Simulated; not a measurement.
**AlF3: molecular dynamics (part 1 of 2)**

- system: AlF3
- method: RKS r2SCAN-D4/def2-mTZVP

It belongs to a series of runs on one base structure; here: dynamics from the start. Figures and captions count atoms from 1; the log counts them from 0 in places.

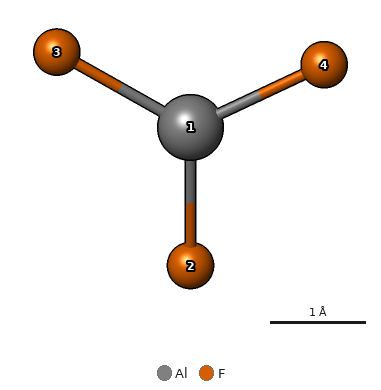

The starting structure (ball-and-stick view, seen at a tilt; atoms are numbered from 1 in the order of the input). Sticks mark near contacts. Bond lengths as drawn: Al–F 1.63 Å.

The input:
```yaml
crystal:
  periodic: [false, false, false]
  atoms:
    - { symbol: Al, position_ang: [0.0, 2.0e-06, 1.0e-06] }
    - { symbol: F, position_ang: [0.0, -1.0e-06, 1.633559] }
    - { symbol: F, position_ang: [1.414706, -1.0e-06, -0.81678] }
    - { symbol: F, position_ang: [-1.414706, -1.0e-06, -0.81678] }
basis:
  gaussian: { orbitals: def2-mTZVP }
hamiltonian:
  xc: r2scan
  dispersion: d4
md:
  timestep: 1.0
  n_steps: 100
  ensemble: nvt_nose_hoover
  temperature: 400.0
  initial_velocities: maxwell_boltzmann
  seed: 770579
  nose_hoover: { tau: 50.0, chain_length: 5 }
```

Launch command:
```bash
dft run input.yaml --threads 2 --pin off --max-ram 3072MiB --backend cpu --events-out ev --progress --plain --runs-dir out
```

The program's output:
```
Engine: dft, aarch64-unknown-linux-gnu
Functional definition: r2SCAN
  parameter k0 = 0.174
  parameter k1 = 0.065
  parameter a1 = 4.9479
  exchange = r2scan_x(k0 = k0, k1 = k1, a1 = a1)
  correlation = r2scan_c
660 factors; their error is unknown
mean field evaluation 1: about -14746.9425 eV, gradient 6.8e1 eV
mean field evaluation 2: about -14730.1936 eV, gradient 1.3e2 eV
mean field evaluation 4: about -14753.2202 eV, gradient 1.0e0 eV
mean field evaluation 8: about -14753.2084 eV, gradient 5.6e-2 eV
mean field -14753.20838061 eV, -542.1704079034 hartree, gradient 1.5e-5 eV, S^2 0.000000; 0 other end points of the search recorded, 0 dependent functions left out
the calculation of the forces begins
reference -14753.20839322 eV, -542.1704083668 hartree; 20, 20 occupied and 59, 59 virtual orbitals, 660 factors
md step     0: t =     0.00 fs  T =   400.0 K  F+E_penalty+E_count = -14753.22022123 eV  E_kin = 0.103408 eV  conserved = -14753.11681323 eV  (25 SCF iters)
these checks for a lower state are left out or cut short: starts, cluster_reference, orbital_swaps, neighbouring_geometries, increment
660 factors; their error is unknown
mean field evaluation 16: about -14753.2205 eV, gradient 4.5e-1 eV
mean field -14753.20758959 eV, -542.1703788340 hartree, gradient 2.0e-5 eV, S^2 0.000000; 0 other end points of the search recorded, 0 dependent functions left out
the calculation of the forces begins
reference -14753.20760219 eV, -542.1703792972 hartree; 20, 20 occupied and 59, 59 virtual orbitals, 660 factors
md step     1: t =     1.00 fs  T =   396.9 K  F+E_penalty+E_count = -14753.21942556 eV  E_kin = 0.102617 eV  conserved = -14753.11680884 eV  (26 SCF iters)
[... from here on the SCF iterations and repeated set-up lines of each step are left out, up to the last step ...]
md step     2: t =     2.00 fs  T =   388.0 K  F+E_penalty+E_count = -14753.21709755 eV  E_kin = 0.100300 eV  conserved = -14753.11679821 eV  (26 SCF iters)
md step     3: t =     3.00 fs  T =   373.8 K  F+E_penalty+E_count = -14753.21340285 eV  E_kin = 0.096624 eV  conserved = -14753.11678272 eV  (26 SCF iters)
md step     4: t =     4.00 fs  T =   355.2 K  F+E_penalty+E_count = -14753.20858593 eV  E_kin = 0.091834 eV  conserved = -14753.11676395 eV  (27 SCF iters)
md step     5: t =     5.00 fs  T =   333.5 K  F+E_penalty+E_count = -14753.20294375 eV  E_kin = 0.086228 eV  conserved = -14753.11674373 eV  (27 SCF iters)
md step     6: t =     6.00 fs  T =   309.9 K  F+E_penalty+E_count = -14753.19679757 eV  E_kin = 0.080128 eV  conserved = -14753.11672383 eV  (28 SCF iters)
md step     7: t =     7.00 fs  T =   285.7 K  F+E_penalty+E_count = -14753.19046616 eV  E_kin = 0.073853 eV  conserved = -14753.11670543 eV  (27 SCF iters)
md step     8: t =     8.00 fs  T =   261.9 K  F+E_penalty+E_count = -14753.18424441 eV  E_kin = 0.067698 eV  conserved = -14753.11668962 eV  (27 SCF iters)
md step     9: t =     9.00 fs  T =   239.5 K  F+E_penalty+E_count = -14753.17838640 eV  E_kin = 0.061917 eV  conserved = -14753.11667710 eV  (26 SCF iters)
md step    10: t =    10.00 fs  T =   219.4 K  F+E_penalty+E_count = -14753.17309380 eV  E_kin = 0.056711 eV  conserved = -14753.11666828 eV  (27 SCF iters)
md step    11: t =    11.00 fs  T =   202.0 K  F+E_penalty+E_count = -14753.16850881 eV  E_kin = 0.052223 eV  conserved = -14753.11666332 eV  (27 SCF iters)
md step    12: t =    12.00 fs  T =   187.7 K  F+E_penalty+E_count = -14753.16471152 eV  E_kin = 0.048533 eV  conserved = -14753.11666212 eV  (26 SCF iters)
md step    13: t =    13.00 fs  T =   176.6 K  F+E_penalty+E_count = -14753.16172098 eV  E_kin = 0.045659 eV  conserved = -14753.11666437 eV  (27 SCF iters)
md step    14: t =    14.00 fs  T =   168.5 K  F+E_penalty+E_count = -14753.15949984 eV  E_kin = 0.043566 eV  conserved = -14753.11666980 eV  (27 SCF iters)
md step    15: t =    15.00 fs  T =   163.1 K  F+E_penalty+E_count = -14753.15796103 eV  E_kin = 0.042168 eV  conserved = -14753.11667772 eV  (26 SCF iters)
md step    16: t =    16.00 fs  T =   159.9 K  F+E_penalty+E_count = -14753.15697759 eV  E_kin = 0.041341 eV  conserved = -14753.11668743 eV  (27 SCF iters)
md step    17: t =    17.00 fs  T =   158.3 K  F+E_penalty+E_count = -14753.15639383 eV  E_kin = 0.040930 eV  conserved = -14753.11669811 eV  (27 SCF iters)
md step    18: t =    18.00 fs  T =   157.7 K  F+E_penalty+E_count = -14753.15603834 eV  E_kin = 0.040768 eV  conserved = -14753.11670903 eV  (25 SCF iters)
md step    19: t =    19.00 fs  T =   157.4 K  F+E_penalty+E_count = -14753.15573723 eV  E_kin = 0.040681 eV  conserved = -14753.11671917 eV  (27 SCF iters)
md step    20: t =    20.00 fs  T =   156.7 K  F+E_penalty+E_count = -14753.15532857 eV  E_kin = 0.040509 eV  conserved = -14753.11672769 eV  (27 SCF iters)
md step    21: t =    21.00 fs  T =   155.2 K  F+E_penalty+E_count = -14753.15467562 eV  E_kin = 0.040116 eV  conserved = -14753.11673389 eV  (28 SCF iters)
md step    22: t =    22.00 fs  T =   152.4 K  F+E_penalty+E_count = -14753.15367818 eV  E_kin = 0.039398 eV  conserved = -14753.11673721 eV  (27 SCF iters)
md step    23: t =    23.00 fs  T =   148.1 K  F+E_penalty+E_count = -14753.15228068 eV  E_kin = 0.038300 eV  conserved = -14753.11673743 eV  (27 SCF iters)
md step    24: t =    24.00 fs  T =   142.4 K  F+E_penalty+E_count = -14753.15047542 eV  E_kin = 0.036808 eV  conserved = -14753.11673479 eV  (28 SCF iters)
md step    25: t =    25.00 fs  T =   135.2 K  F+E_penalty+E_count = -14753.14829959 eV  E_kin = 0.034955 eV  conserved = -14753.11672974 eV  (28 SCF iters)
md step    26: t =    26.00 fs  T =   126.9 K  F+E_penalty+E_count = -14753.14582722 eV  E_kin = 0.032811 eV  conserved = -14753.11672313 eV  (27 SCF iters)
md step    27: t =    27.00 fs  T =   117.9 K  F+E_penalty+E_count = -14753.14315656 eV  E_kin = 0.030469 eV  conserved = -14753.11671593 eV  (28 SCF iters)
md step    28: t =    28.00 fs  T =   108.4 K  F+E_penalty+E_count = -14753.14039569 eV  E_kin = 0.028031 eV  conserved = -14753.11670890 eV  (28 SCF iters)
md step    29: t =    29.00 fs  T =    99.0 K  F+E_penalty+E_count = -14753.13764973 eV  E_kin = 0.025601 eV  conserved = -14753.11670268 eV  (29 SCF iters)
md step    30: t =    30.00 fs  T =    90.0 K  F+E_penalty+E_count = -14753.13501150 eV  E_kin = 0.023267 eV  conserved = -14753.11669746 eV  (28 SCF iters)
md step    31: t =    31.00 fs  T =    81.7 K  F+E_penalty+E_count = -14753.13255877 eV  E_kin = 0.021108 eV  conserved = -14753.11669299 eV  (28 SCF iters)
md step    32: t =    32.00 fs  T =    74.2 K  F+E_penalty+E_count = -14753.13035824 eV  E_kin = 0.019191 eV  conserved = -14753.11668859 eV  (28 SCF iters)
md step    33: t =    33.00 fs  T =    68.0 K  F+E_penalty+E_count = -14753.12847576 eV  E_kin = 0.017583 eV  conserved = -14753.11668340 eV  (29 SCF iters)
md step    34: t =    34.00 fs  T =    63.3 K  F+E_penalty+E_count = -14753.12698955 eV  E_kin = 0.016367 eV  conserved = -14753.11667667 eV  (28 SCF iters)
md step    35: t =    35.00 fs  T =    60.5 K  F+E_penalty+E_count = -14753.12600246 eV  E_kin = 0.015651 eV  conserved = -14753.11666834 eV  (27 SCF iters)
md step    36: t =    36.00 fs  T =    60.2 K  F+E_penalty+E_count = -14753.12564648 eV  E_kin = 0.015576 eV  conserved = -14753.11665766 eV  (27 SCF iters)
md step    37: t =    37.00 fs  T =    63.1 K  F+E_penalty+E_count = -14753.12608273 eV  E_kin = 0.016313 eV  conserved = -14753.11664660 eV  (25 SCF iters)
md step    38: t =    38.00 fs  T =    69.8 K  F+E_penalty+E_count = -14753.12748364 eV  E_kin = 0.018053 eV  conserved = -14753.11663649 eV  (28 SCF iters)
md step    39: t =    39.00 fs  T =    81.1 K  F+E_penalty+E_count = -14753.13000942 eV  E_kin = 0.020978 eV  conserved = -14753.11662924 eV  (28 SCF iters)
md step    40: t =    40.00 fs  T =    97.6 K  F+E_penalty+E_count = -14753.13377640 eV  E_kin = 0.025232 eV  conserved = -14753.11662696 eV  (29 SCF iters)
md step    41: t =    41.00 fs  T =   119.5 K  F+E_penalty+E_count = -14753.13882391 eV  E_kin = 0.030889 eV  conserved = -14753.11663129 eV  (27 SCF iters)
md step    42: t =    42.00 fs  T =   146.7 K  F+E_penalty+E_count = -14753.14508717 eV  E_kin = 0.037921 eV  conserved = -14753.11664317 eV  (27 SCF iters)
md step    43: t =    43.00 fs  T =   178.7 K  F+E_penalty+E_count = -14753.15238118 eV  E_kin = 0.046186 eV  conserved = -14753.11666203 eV  (28 SCF iters)
md step    44: t =    44.00 fs  T =   214.4 K  F+E_penalty+E_count = -14753.16040234 eV  E_kin = 0.055415 eV  conserved = -14753.11668681 eV  (28 SCF iters)
md step    45: t =    45.00 fs  T =   252.3 K  F+E_penalty+E_count = -14753.16874517 eV  E_kin = 0.065234 eV  conserved = -14753.11671504 eV  (28 SCF iters)
md step    46: t =    46.00 fs  T =   290.8 K  F+E_penalty+E_count = -14753.17693654 eV  E_kin = 0.075190 eV  conserved = -14753.11674398 eV  (27 SCF iters)
md step    47: t =    47.00 fs  T =   328.0 K  F+E_penalty+E_count = -14753.18447912 eV  E_kin = 0.084792 eV  conserved = -14753.11677006 eV  (28 SCF iters)
md step    48: t =    48.00 fs  T =   361.9 K  F+E_penalty+E_count = -14753.19090177 eV  E_kin = 0.093559 eV  conserved = -14753.11679070 eV  (27 SCF iters)
md step    49: t =    49.00 fs  T =   390.9 K  F+E_penalty+E_count = -14753.19580507 eV  E_kin = 0.101066 eV  conserved = -14753.11680368 eV  (27 SCF iters)
md step    50: t =    50.00 fs  T =   413.8 K  F+E_penalty+E_count = -14753.19889904 eV  E_kin = 0.106986 eV  conserved = -14753.11680765 eV  (27 SCF iters)
md step    51: t =    51.00 fs  T =   429.8 K  F+E_penalty+E_count = -14753.20002809 eV  E_kin = 0.111115 eV  conserved = -14753.11680219 eV  (27 SCF iters)
md step    52: t =    52.00 fs  T =   438.6 K  F+E_penalty+E_count = -14753.19918193 eV  E_kin = 0.113388 eV  conserved = -14753.11678787 eV  (27 SCF iters)
md step    53: t =    53.00 fs  T =   440.5 K  F+E_penalty+E_count = -14753.19649218 eV  E_kin = 0.113884 eV  conserved = -14753.11676605 eV  (27 SCF iters)
md step    54: t =    54.00 fs  T =   436.4 K  F+E_penalty+E_count = -14753.19221592 eV  E_kin = 0.112810 eV  conserved = -14753.11673847 eV  (27 SCF iters)
md step    55: t =    55.00 fs  T =   427.4 K  F+E_penalty+E_count = -14753.18671024 eV  E_kin = 0.110479 eV  conserved = -14753.11670754 eV  (26 SCF iters)
md step    56: t =    56.00 fs  T =   415.0 K  F+E_penalty+E_count = -14753.18040005 eV  E_kin = 0.107284 eV  conserved = -14753.11667549 eV  (26 SCF iters)
md step    57: t =    57.00 fs  T =   401.0 K  F+E_penalty+E_count = -14753.17374390 eV  E_kin = 0.103663 eV  conserved = -14753.11664428 eV  (27 SCF iters)
md step    58: t =    58.00 fs  T =   387.1 K  F+E_penalty+E_count = -14753.16720024 eV  E_kin = 0.100066 eV  conserved = -14753.11661592 eV  (26 SCF iters)
md step    59: t =    59.00 fs  T =   374.9 K  F+E_penalty+E_count = -14753.16119571 eV  E_kin = 0.096926 eV  conserved = -14753.11659195 eV  (27 SCF iters)
md step    60: t =    60.00 fs  T =   366.0 K  F+E_penalty+E_count = -14753.15609851 eV  E_kin = 0.094627 eV  conserved = -14753.11657357 eV  (27 SCF iters)
md step    61: t =    61.00 fs  T =   361.6 K  F+E_penalty+E_count = -14753.15219649 eV  E_kin = 0.093484 eV  conserved = -14753.11656166 eV  (27 SCF iters)
md step    62: t =    62.00 fs  T =   362.5 K  F+E_penalty+E_count = -14753.14968034 eV  E_kin = 0.093723 eV  conserved = -14753.11655675 eV  (27 SCF iters)
md step    63: t =    63.00 fs  T =   369.3 K  F+E_penalty+E_count = -14753.14863216 eV  E_kin = 0.095465 eV  conserved = -14753.11655884 eV  (26 SCF iters)
md step    64: t =    64.00 fs  T =   381.9 K  F+E_penalty+E_count = -14753.14902046 eV  E_kin = 0.098721 eV  conserved = -14753.11656775 eV  (26 SCF iters)
md step    65: t =    65.00 fs  T =   399.9 K  F+E_penalty+E_count = -14753.15070047 eV  E_kin = 0.103386 eV  conserved = -14753.11658289 eV  (26 SCF iters)
md step    66: t =    66.00 fs  T =   422.6 K  F+E_penalty+E_count = -14753.15342047 eV  E_kin = 0.109241 eV  conserved = -14753.11660334 eV  (27 SCF iters)
md step    67: t =    67.00 fs  T =   448.6 K  F+E_penalty+E_count = -14753.15683412 eV  E_kin = 0.115963 eV  conserved = -14753.11662786 eV  (27 SCF iters)
md step    68: t =    68.00 fs  T =   476.3 K  F+E_penalty+E_count = -14753.16051827 eV  E_kin = 0.123140 eV  conserved = -14753.11665486 eV  (27 SCF iters)
md step    69: t =    69.00 fs  T =   504.0 K  F+E_penalty+E_count = -14753.16399659 eV  E_kin = 0.130291 eV  conserved = -14753.11668269 eV  (27 SCF iters)
md step    70: t =    70.00 fs  T =   529.5 K  F+E_penalty+E_count = -14753.16676762 eV  E_kin = 0.136893 eV  conserved = -14753.11670926 eV  (26 SCF iters)
md step    71: t =    71.00 fs  T =   550.9 K  F+E_penalty+E_count = -14753.16833782 eV  E_kin = 0.142416 eV  conserved = -14753.11673251 eV  (26 SCF iters)
md step    72: t =    72.00 fs  T =   566.2 K  F+E_penalty+E_count = -14753.16825758 eV  E_kin = 0.146362 eV  conserved = -14753.11675005 eV  (27 SCF iters)
md step    73: t =    73.00 fs  T =   573.7 K  F+E_penalty+E_count = -14753.16616035 eV  E_kin = 0.148302 eV  conserved = -14753.11675986 eV  (27 SCF iters)
md step    74: t =    74.00 fs  T =   572.2 K  F+E_penalty+E_count = -14753.16179832 eV  E_kin = 0.147925 eV  conserved = -14753.11676019 eV  (27 SCF iters)
md step    75: t =    75.00 fs  T =   561.1 K  F+E_penalty+E_count = -14753.15507223 eV  E_kin = 0.145065 eV  conserved = -14753.11675006 eV  (27 SCF iters)
md step    76: t =    76.00 fs  T =   540.5 K  F+E_penalty+E_count = -14753.14605014 eV  E_kin = 0.139728 eV  conserved = -14753.11672957 eV  (25 SCF iters)
md step    77: t =    77.00 fs  T =   511.0 K  F+E_penalty+E_count = -14753.13497004 eV  E_kin = 0.132098 eV  conserved = -14753.11669986 eV  (28 SCF iters)
md step    78: t =    78.00 fs  T =   474.0 K  F+E_penalty+E_count = -14753.12222430 eV  E_kin = 0.122526 eV  conserved = -14753.11666326 eV  (28 SCF iters)
md step    79: t =    79.00 fs  T =   431.3 K  F+E_penalty+E_count = -14753.10832623 eV  E_kin = 0.111495 eV  conserved = -14753.11662275 eV  (28 SCF iters)
md step    80: t =    80.00 fs  T =   385.2 K  F+E_penalty+E_count = -14753.09386435 eV  E_kin = 0.099581 eV  conserved = -14753.11658161 eV  (27 SCF iters)
md step    81: t =    81.00 fs  T =   338.1 K  F+E_penalty+E_count = -14753.07944952 eV  E_kin = 0.087393 eV  conserved = -14753.11654327 eV  (27 SCF iters)
md step    82: t =    82.00 fs  T =   292.1 K  F+E_penalty+E_count = -14753.06566151 eV  E_kin = 0.075522 eV  conserved = -14753.11651058 eV  (28 SCF iters)
md step    83: t =    83.00 fs  T =   249.5 K  F+E_penalty+E_count = -14753.05300377 eV  E_kin = 0.064495 eV  conserved = -14753.11648510 eV  (27 SCF iters)
md step    84: t =    84.00 fs  T =   211.8 K  F+E_penalty+E_count = -14753.04187499 eV  E_kin = 0.054743 eV  conserved = -14753.11646731 eV  (28 SCF iters)
md step    85: t =    85.00 fs  T =   180.2 K  F+E_penalty+E_count = -14753.03255972 eV  E_kin = 0.046588 eV  conserved = -14753.11645636 eV  (28 SCF iters)
md step    86: t =    86.00 fs  T =   155.7 K  F+E_penalty+E_count = -14753.02523815 eV  E_kin = 0.040255 eV  conserved = -14753.11645076 eV  (27 SCF iters)
md step    87: t =    87.00 fs  T =   138.8 K  F+E_penalty+E_count = -14753.02000746 eV  E_kin = 0.035886 eV  conserved = -14753.11644864 eV  (27 SCF iters)
md step    88: t =    88.00 fs  T =   129.8 K  F+E_penalty+E_count = -14753.01690621 eV  E_kin = 0.033567 eV  conserved = -14753.11644890 eV  (27 SCF iters)
md step    89: t =    89.00 fs  T =   129.0 K  F+E_penalty+E_count = -14753.01593054 eV  E_kin = 0.033342 eV  conserved = -14753.11645128 eV  (28 SCF iters)
md step    90: t =    90.00 fs  T =   136.2 K  F+E_penalty+E_count = -14753.01703646 eV  E_kin = 0.035210 eV  conserved = -14753.11645688 eV  (27 SCF iters)
md step    91: t =    91.00 fs  T =   151.3 K  F+E_penalty+E_count = -14753.02012479 eV  E_kin = 0.039116 eV  conserved = -14753.11646675 eV  (27 SCF iters)
```

The r2SCAN-D4/def2-mTZVP dynamics run behind this (4 atoms in its input) took 2.3 min (wall time) on 2 threads of Arm Neoverse V2, with a peak memory of 0.14 GiB. The host was shared, and the program was a development build.
